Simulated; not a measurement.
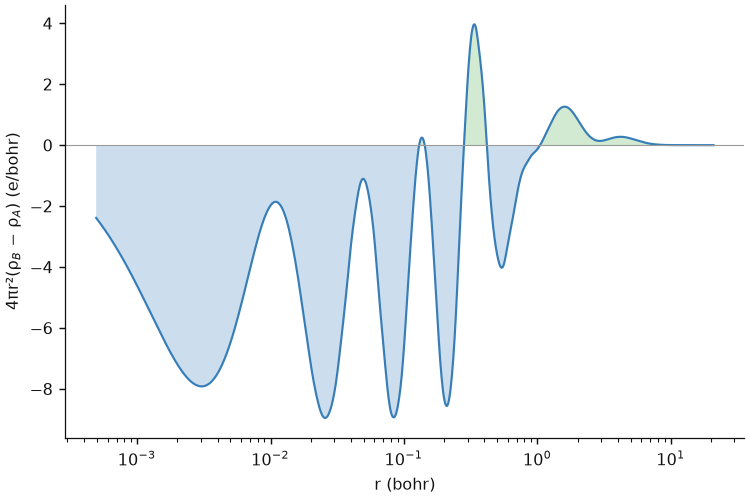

Two nuclei with the same 102 electrons, [Rn] 5f14 7s2, were computed: No; Rf²⁺. All numbers are computed, not measured: scalar-relativistic Kohn-Sham, LDA (Slater exchange, Perdew-Wang correlation), spin-unpolarised, spherical densities, finite nucleus (the in-house radial solver).

The plot shows the radial density of run B less that of run A; on the logarithmic r axis, areas aren't charges.

Assign A and B and describe the change of the density.

A is Rf²⁺; B is No. B holds 2.3 electrons more than A where the difference is positive (most at r = 0.34 bohr) and 2.3 electrons fewer where it is negative (most at r = 0.025 bohr), with no net change. The larger nuclear charge draws every shell in.

Of two timed runs behind this, the shorter needed 5.4 s of wall time and the longer 7.9 s, on one thread (processor not recorded).
